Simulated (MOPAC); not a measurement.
# C2ClF3 (chlorotrifluoroethylene): PM6-DH+

Aim: the vertical ionisation energy of C2ClF3 (chlorotrifluoroethylene) at PM6-DH+, from 2 runs. 

Program for the calculation: MOPAC 23.2.5.

6 further runs of the same task are left out: 1 that didn't finish, 5 set aside as unsound or not needed.

## 1. The molecule

C2ClF3: 6 atoms, total charge 0, spin state singlet. SMILES: `FC(F)=C(F)Cl`. Geometry: optimised at PM6-DH+.

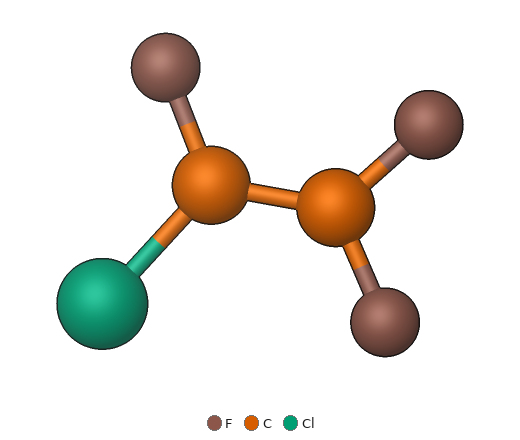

The structure, seen from a chosen angle (fluorine brown, carbon orange, chlorine teal).

## 2. Vibrational wavenumbers at PM6-DH+

The input, input.mop:

```
FORCE THERMO(298,398,100) PM6-DH+ THREADS=1 AUX(PRECISION=6)
PM6-DH+ frequencies

F      0.717719 1    -1.699211 1     0.180044 1
C     -0.055782 1    -0.638358 1     0.237258 1
F     -1.151297 1    -0.965627 1     0.889751 1
C      0.173647 1     0.581936 1    -0.259061 1
F      1.296251 1     0.866464 1    -0.911840 1
Cl    -0.937165 1     1.856307 1    -0.099027 1
```

Command:

```bash
$ mopac input.mop
```

input.out:

```text
MOPAC v23.2.5
PM6-DH+ CALCULATION RESULTS
[...]
           Empirical Formula: C2 F3 Cl  =     6 atoms
      MOLECULAR POINT GROUP   :   Cs
[...]
 DIPOLE           X         Y         Z       TOTAL
 POINT-CHG.     0.527     0.072     0.000     0.532
 HYBRID        -0.157     0.014    -0.000     0.158
 SUM            0.370     0.086     0.000     0.380
          GRADIENT NORM =   0.00505
[...]
          ZERO POINT ENERGY      12.533 KCAL/MOL
[...]
 FREQUENCY           142.97         F 1 -- F 3         +29.4% ( 66.4%)      0.0%
[...]
 FREQUENCY           167.34         C 2 -- C 4         +26.6% (189.9%)      0.0%
[...]
 FREQUENCY          1100.50         C 4 -- Cl6         +25.3% ( 80.0%)     96.8%
[...]
 FREQUENCY          1310.28         C 4 -- F 5         +40.1% ( 93.0%)     99.9%
[...]
 FREQUENCY          1404.85         C 2 -- F 3         +36.6% ( 88.2%)     85.3%
[...]
 FREQUENCY          1858.19         C 2 -- C 4         +42.7% ( 97.1%)     99.9%
[...]
   TEMP. (K)   PARTITION FUNCTION   H.O.F.    ENTHALPY  HEAT CAPACITY ENTROPY
                                   KCAL/MOL   CAL/MOLE    CAL/K/MOL  CAL/K/MOL
 298.00  VIB.     0.8106D+01                  1832.0837    12.3289    10.3064
         ROT.     0.2244D+06                   888.2803     2.9808    27.4659
         INT.     0.1819D+07                  2720.3640    15.3097    37.7723
         TRA.     0.1215D+28                  1480.4672     4.9680    40.1702
         TOT.                     -130.691    4200.8312    20.2777    77.9426
 298.00  VIB.     0.8106D+01                  1832.0837    12.3289    10.3064
         ROT.     0.2244D+06                   888.2803     2.9808    27.4659
[...]
           FORCE CONSTANT IN CARTESIAN COORDINATES (Millidynes/A)
    ATOM   CHEMICAL       X               Y               Z
   NUMBER   SYMBOL  FORCE CONSTANT  FORCE CONSTANT  FORCE CONSTANT
      1       F        8.408828        0.917276        0.212119
      2       C       12.498002       13.429839        1.079005
      3       F        1.756217        7.599589        0.220195
      4       C        8.830658       12.636930        1.022393
      5       F        1.787504        7.058166        0.237766
      6      Cl        4.969544        0.597630        0.135918
[...]
 * JOB ENDED NORMALLY *
[...]
```

It took 0.18 s on 1 thread of Arm Neoverse N1, shared host.

## 3. The doublet cation: the energy at PM6-DH+

The input, job.mop:

```
PM6-DH+ 1SCF DOUBLET DISP UHF CHARGE=1 THREADS=1 AUX(PRECISION=6)
C2ClF3, PM6-DH+

F      0.717719 1    -1.699211 1     0.180044 1
C     -0.055782 1    -0.638358 1     0.237258 1
F     -1.151297 1    -0.965627 1     0.889751 1
C      0.173647 1     0.581936 1    -0.259061 1
F      1.296251 1     0.866464 1    -0.911840 1
Cl    -0.937165 1     1.856307 1    -0.099027 1
```

Command:

```bash
$ mopac job.mop
```

job.out:

```text
MOPAC v23.2.5
PM6-DH+ CALCULATION RESULTS
[...]
           Empirical Formula: C2 F3 Cl  =     6 atoms
      MOLECULAR POINT GROUP   :   Cs
[...]
     SCF FIELD WAS ACHIEVED
[...]
                              SUM =        102.62774 KCAL/MOL = FINAL HEAT OF FORMATION
          TOTAL ENERGY            =      -1901.85821 EV
          ELECTRONIC ENERGY       =      -4915.43802 EV
          CORE-CORE REPULSION     =       3013.57982 EV
          COSMO AREA              =        113.96 SQUARE ANGSTROMS
          COSMO VOLUME            =         99.48 CUBIC ANGSTROMS
          IONIZATION POTENTIAL    =         17.055750 EV
          ALPHA SOMO LUMO (EV)    =        -17.056 -7.404
          BETA  SOMO LUMO (EV)    =        -17.635 -9.766
          NO. OF ALPHA ELECTRONS  =         18
          NO. OF BETA  ELECTRONS  =         17
          MOLECULAR WEIGHT        =        116.4702         POINT GROUP:  Cs
[...]
                             CARTESIAN COORDINATES
   1    F        0.717719000    -1.699211000     0.180044000
   2    C       -0.055782000    -0.638358000     0.237258000
   3    F       -1.151297000    -0.965627000     0.889751000
   4    C        0.173647000     0.581936000    -0.259061000
   5    F        1.296251000     0.866464000    -0.911840000
   6   Cl       -0.937165000     1.856307000    -0.099027000
           Empirical Formula: C2 F3 Cl  =     6 atoms
      MOLECULAR POINT GROUP   :   Cs
[...]
              NET ATOMIC CHARGES AND DIPOLE CONTRIBUTIONS
  ATOM NO.   TYPE          CHARGE      No. of ELECS.   s-Pop       p-Pop       d-Pop
    1          F           0.043915        6.9561     1.97245     4.98363
    2          C           0.413616        3.5864     1.16824     2.41814
    3          F           0.015545        6.9845     1.97204     5.01242
    4          C          -0.000318        4.0003     1.16022     2.84010
    5          F           0.063590        6.9364     1.97394     4.96247
    6         Cl           0.463652        6.5363     1.99076     4.53708     0.00852
 DIPOLE           X         Y         Z       TOTAL
 POINT-CHG.    -1.101     1.422     0.109     1.802
 HYBRID         0.014    -0.042     0.006     0.044
 SUM           -1.087     1.380     0.115     1.761
[...]
                    (S**2)  =    0.759491
[...]
 * JOB ENDED NORMALLY *
[...]
```

Run time: 0.04 s. Hardware: 1 thread of Arm Neoverse N1, shared host.

## 4. Outcome

Level: PM6-DH+.

| quantity | value |
| --- | --- |
| run 2, PM6-DH+: heat of formation | -130.7 kcal/mol |
| run 2, PM6-DH+: lowest harmonic wavenumber | 143 cm⁻¹ |
| run 2, PM6-DH+: highest harmonic wavenumber | 1858 cm⁻¹ |
| run 2, PM6-DH+: zero-point energy | 52.4 kJ/mol |
| doublet cation: total energy | -69.89200 Eh |
| doublet cation: HOMO energy (over α and β) | -17.06 eV |
| doublet cation: LUMO energy (over α and β) | -9.77 eV |
| doublet cation: dispersion energy | -1.18 kJ/mol |
| doublet cation: heat of formation | 102.6 kcal/mol |
| doublet cation: ⟨S²⟩ | 0.759 |
| vertical ionisation energy (to the doublet cation) | 10.118 eV |

**Reading.** Removing an electron at fixed nuclei costs 10.12 eV (976 kJ/mol). All 12 modes (run 2, PM6-DH+) are real, so the shape is a minimum at this level.
